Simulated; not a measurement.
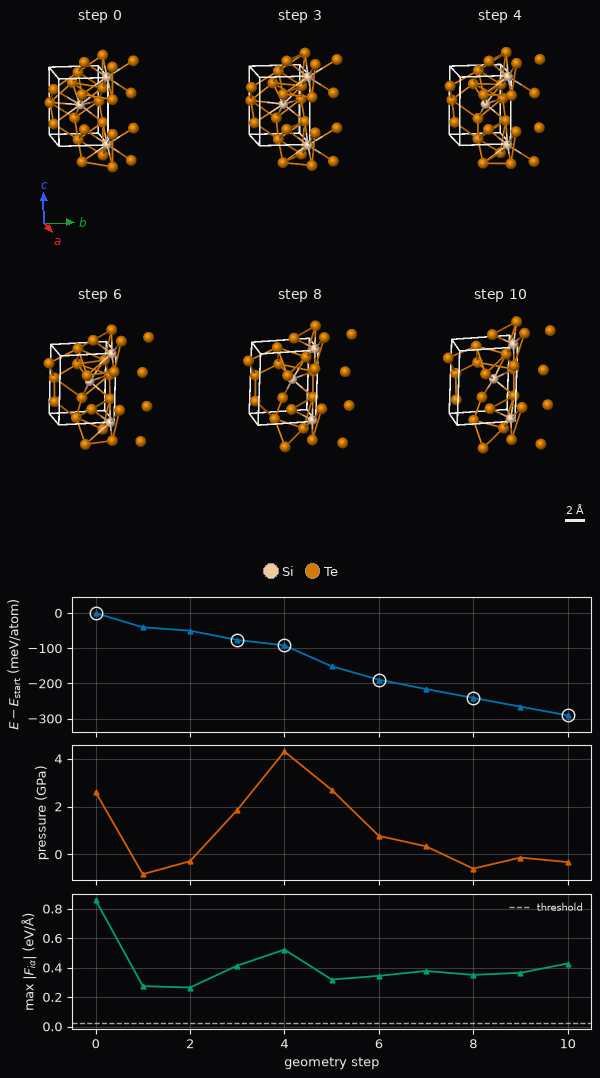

Frames of a relaxation of crystalline SiTe$_{3}$ (a generated structure, set up in P1) (coarse preliminary run), marked on the history of the run. Style: ball-and-stick. Shown: the cell of the calculation, slightly off an axis.

All numbers below come from an electronic-structure code, DFT PBE, scalar-relativistic, plane waves, PAW. (plane-wave cutoff 420 eV; k-point mesh 4 × 4 × 4; occupations gaussian; smearing width 0.2 eV; no spin polarisation; cell and atoms relaxed; force threshold 0.025 eV/Å; at most 60 steps)

Question: What happens along the run?

Answer: The run was cut off at its time limit before the relaxation converged, so the last structure is only a point on the way. The atom that moves furthest relative to the cell is a Te atom (1.17 Å roughly along [−1 0 −1]). Largest moves by element: Te 1.17 Å, Si 1.01 Å. Cell: a 5.344 → 4.718 Å (−11.7 %), b 5.319 → 6.264 Å (+17.8 %), c 7.290 → 7.984 Å (+9.5 %), α 91.5° → 86.9°, β 90.6° → 93.2°, γ 92.1° → 93.1°. Volume +13.5 %. Some distances before and after: Si–Te 3.485 → 5.766 Å, Te–Te 3.184 → 5.059 Å, Si–Te 3.165 → 4.743 Å, Si–Te 3.457 → 4.863 Å. Bond angles that change, for instance: Si–Te–Te 176.1° → 124.8°, Te–Si–Te 116.6° → 160.6°, Si–Te–Te 75.1° → 117.6°. The space group stays P1 (No. 1). The energy falls by 291 meV per atom in 10 geometry steps. The largest force component goes from 0.86 to 0.43 eV/Å. The pressure goes from 2.60 to −0.32 GPa. From step 0 to 3: a Te atom moves most (0.35 Å), volume +0.8 %, energy −76.3 meV per atom. From step 3 to 4: a Te atom moves most (0.20 Å), volume −0.4 %, energy −15.6 meV per atom. From step 4 to 6: a Te atom moves most (0.37 Å), volume +9.5 %, energy −97.5 meV per atom. From step 6 to 8: a Te atom moves most (0.38 Å), volume +4.0 %, energy −51.7 meV per atom. From step 8 to 10: Te atoms move most (0.32 Å), volume −0.8 %, energy −49.7 meV per atom.

Cost: the PBE cell relaxation behind this (8 atoms in its input) was stopped at its time limit after 7.7 min of wall time on one thread of AMD EPYC 7R32 (Zen 2), with a peak memory of 0.71 GiB. Launch command: `dft run input.yaml --threads 1 --pin off --max-ram 2560MiB --backend cpu --events-out ev --progress --plain --runs-dir out`. The host was shared, so the time is rough. The program was a development build.
